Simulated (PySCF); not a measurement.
C7H13NSi (SMILES C=CCN([SiH3])CC1=CC1)

```xyz
22

C    -2.1556   -0.4739    1.2024
C    -1.4950    0.5726    0.7440
C    -1.3379    0.8707   -0.7201
N    -0.1281    0.3083   -1.2878
Si   -0.0948   -1.3303   -1.8194
C     1.0880    0.9532   -0.8459
C     1.5208    0.5666    0.5081
C     2.0022    0.8224    1.6883
C     1.6906   -0.6210    1.4137
H    -2.2277   -0.6918    2.2549
H    -2.6573   -1.1580    0.5368
H    -0.9884    1.2444    1.4238
H    -2.1821    0.4505   -1.2706
H    -1.3234    1.9570   -0.8782
H    -1.3362   -1.4924   -2.5769
H     1.0929   -1.4106   -2.6709
H    -0.0193   -2.3653   -0.7790
H     0.9566    2.0430   -0.8925
H     1.8846    0.6742   -1.5462
H     2.3841    1.4990    2.4121
H     2.5002   -1.3226    1.2378
H     0.8151   -1.0767    1.8651
```

Geometry: GFN2-xTB.

Method: PBE0/pcSseg-1, SCF density, gas phase, non-relativistic (PySCF).

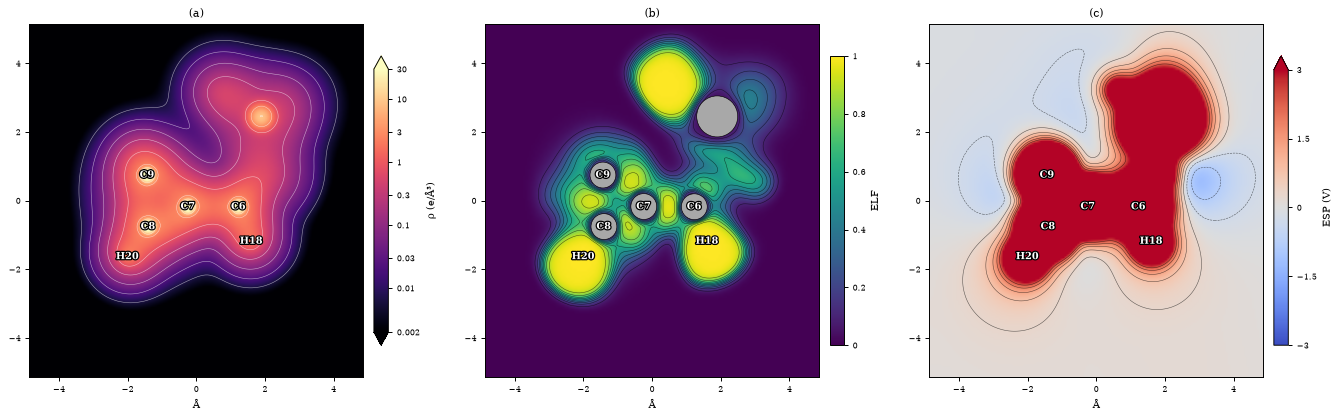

Figure 1. (a) electron density; (b) ELF; (c) electrostatic potential on the plane of atoms C9, C8 and H20. Grey discs cover the atomic cores in the ELF map.

### What do the fields say about this system?

- The plane passes through C and H nuclei.
- C–C (1.30 Å): ρ is about 2.3 e/Å³ halfway; the ELF peaks at about 0.85 between the atoms; a multiple bond.
- C–H (1.06 Å): ρ is about 2.1 e/Å³ halfway; the ELF climbs to about 1 towards the hydrogen, as it does in any bond to H; a covalent bond by its length.
- C–C (1.47 Å): ρ is about 1.8 e/Å³ halfway; the ELF peaks at about 0.95 between the atoms; a shared electron pair.
- In this plane, outside the dense part of the molecule, the potential is most negative (−1.2 V) near N4, which lies off the plane.

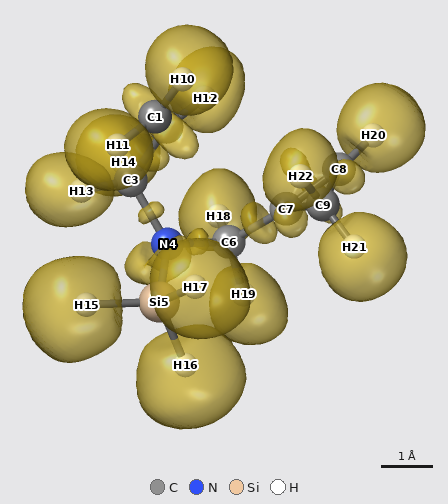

Figure 2. Isosurface of the ELF at 0.85 (yellow), seen at a tilt. Core shells and regions of very low density are left out.

### What do the ELF domains correspond to?

The surface consists of six regions between bonded C–C atoms (shared pairs), two regions between bonded C–N atoms (shared pairs), 13 regions around hydrogen nuclei and one region wrapped around N (its valence shell).


 C–N (1.45 Å): the ELF peaks at about 0.90 between the atoms; a shared electron pair.

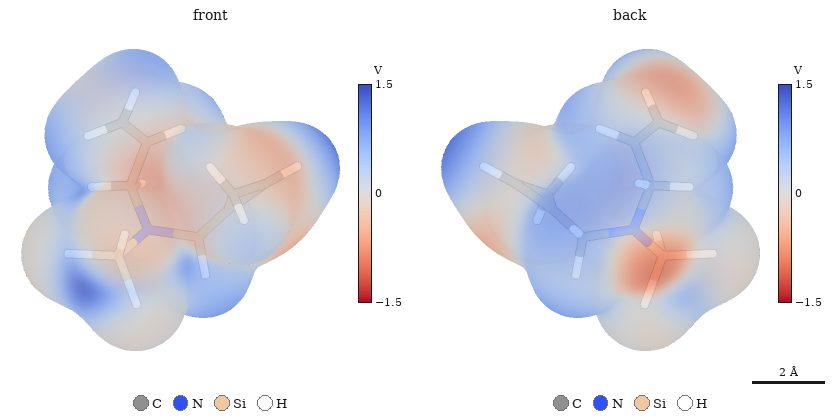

Figure 3. The electrostatic potential painted on the density surface at 0.002 e/bohr³, seen from the front and from behind; the colour scale runs from red (negative) to blue (positive).

### Where is the surface potential most negative and most positive?

The most negative region (about −0.9 V, or −21 kcal/mol for a unit charge) lies over N4, the most positive (about +1.1 V, or +25 kcal/mol for a unit charge) over Si5 and H20.

### What dipole moment does the calculation give?

Its dipole moment is 0.94 D.

The PBE0/pcSseg-1 NMR shielding run behind this (22 atoms in its input) took 65 s of wall time on one thread of Arm Neoverse V1, with a peak memory of 1.1 GiB. The host was shared with other jobs.
